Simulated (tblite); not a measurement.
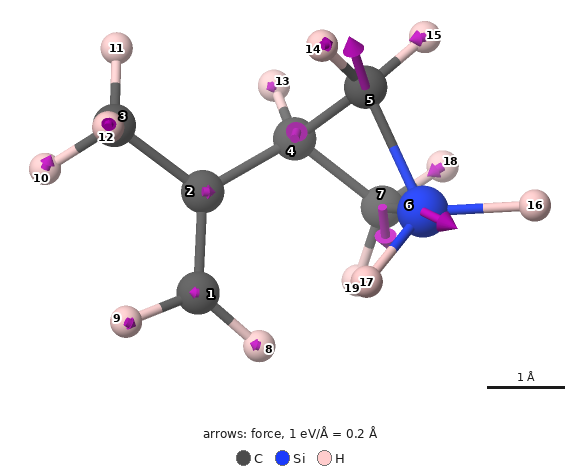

Starting geometry of C6H12Si with the computed forces as purple arrows. A ball-and-stick model, seen face on.

Level of theory: GFN2-xTB geometry optimisation, gas phase (tblite 0.8.0). 

Is this structure relaxed? If not, where do the atoms go?

Answer. It isn't relaxed: the largest force vector, on C5, is 4.49 eV/Å. The final displacements have little in common with the starting forces (cosine between the two patterns 0.05). The atom that moves furthest after the best rigid fit is H17 (2.04 Å). Largest moves by element: H 2.04 Å, C 0.97 Å, Si 0.86 Å. Some distances before and after: C5–Si6 1.827 → 1.908 Å, Si6–C7 1.838 → 1.908 Å, C4–C5 1.492 → 1.552 Å, C4–C7 1.498 → 1.553 Å. Bond angles that change, for instance: C5–C4–C7 88.0° → 99.5°, Si6–C7–H18 109.4° → 118.0°, C5–Si6–C7 69.0° → 76.7°. Among other motions, torsion angles change about C2–C4 by about 50°, C2–C3 by about 45°. After 153 geometry steps the energy has fallen by 110.0 kJ/mol.

Run time: the GFN2-xTB geometry optimisation behind this (19 atoms in its input) needed 0.92 s (wall time) on one thread of Arm Neoverse V2, with a peak memory of 0.18 GiB. The host was shared with other jobs, which can slow a run.
